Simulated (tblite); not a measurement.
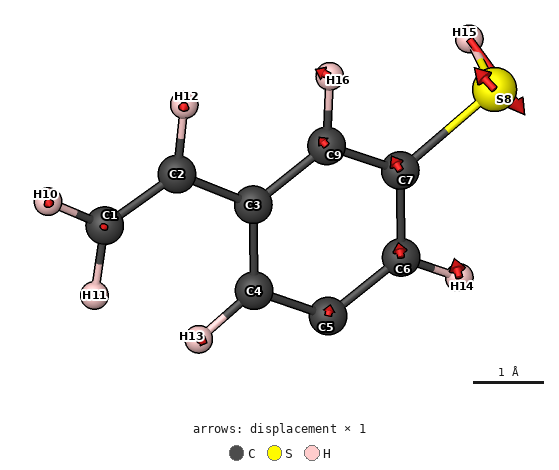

This is a relaxation of C₈H₇S (multiplicity 2). The starting structure is drawn; red arrows show the displacements, at their true length. The two geometries are superimposed by the best rigid fit.

The picture is a ball-and-stick view, seen from a free direction.

Method: GFN2-xTB geometry optimisation, gas phase (tblite). 

**Describe the change and its energy.**

Over 79 geometry steps the energy falls by 7.91 kcal/mol. The largest move after the best rigid fit is that of H15, 1.39 Å. By element the largest moves are H 1.39 Å, S 0.47 Å, C 0.27 Å. Near-neighbour distances that change, for instance: S8–H15 1.417 → 1.332 Å, C7–S8 1.814 → 1.772 Å, C1–H10 1.105 → 1.076 Å, C4–C5 1.385 → 1.357 Å. Among the angles between lasting bonds that change: C7–S8–H15 104.8° → 95.9°, C4–C5–C6 122.1° → 126.5°, C1–C2–C3 123.9° → 126.7°. Among other motions, torsion angles change about C7–S8 by about 90°.

Time and hardware: the GFN2-xTB geometry optimisation behind this (16 atoms in its input) took 0.74 s (wall time) on one thread of Intel Xeon at 2.7 GHz, with a peak memory of 0.18 GiB. The host was shared with other jobs.
